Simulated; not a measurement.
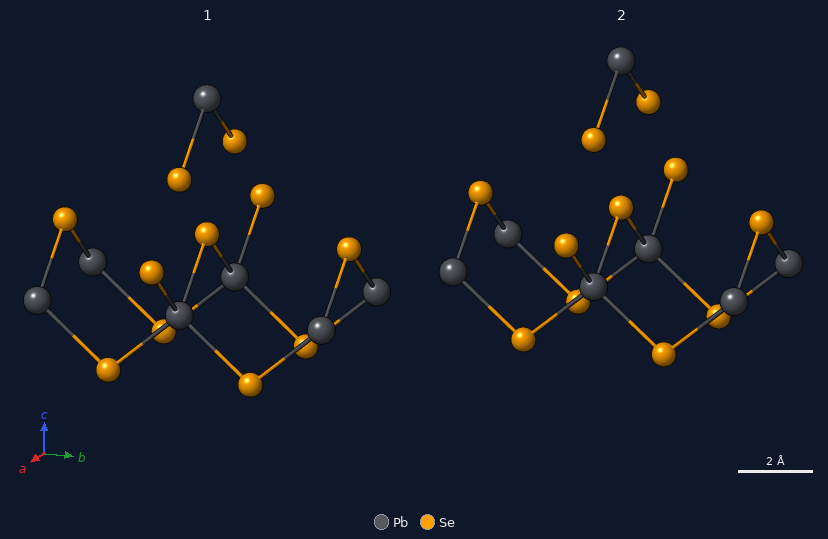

Two geometries of solid PbSe2 (built on the anatase type), drawn at one scale. One is the start of a relaxation, the other its converged end. Style: ball-and-stick. Shown: the atoms within 5.0 Å of the atom that moves most (axes of the conventional cell (2 times the calculation's cell)), slightly off an axis. Lengths and directions refer to the drawn axes.

Level of theory: DFT, r2SCAN+rVV10, plane waves, PAW. (plane-wave cutoff 500 eV; k-point mesh 8 × 8 × 8; occupations fermi dirac; smearing width 0.03 eV; no spin polarisation; cell and atoms relaxed; force threshold 0.01 eV/Å; at most 120 steps)

Which geometry has the lower energy?

Answer. Structure 2 is the relaxed one. The largest moves relative to the cell, 0.13 Å, are those of Se atoms. Pb stays in place. Cell: a = b 4.146 → 4.099 Å (−1.1 %), c 22.317 → 23.386 Å (+4.8 %). Volume +2.4 %. Among the contacts that change: Pb–Se 2.713 → 2.663 Å. The space group stays I4_1/amd (No. 141). Over 3 accepted moves (5 points after the start) the energy falls by 14.7 meV per atom. The largest force component goes from 0.31 to 0.0014 eV/Å. The pressure goes from 0.04 to −0.01 GPa. The line search rejected the trial step at point 3 of the run. The SCF was repeated once at an unchanged geometry on a basis and grid sized afresh for the cell, which shifted the energy by less than 0.05 meV per atom at most. Cost: 3.6 min on 2 threads of Arm Neoverse V2 (shared host), peak memory 1.4 GiB.
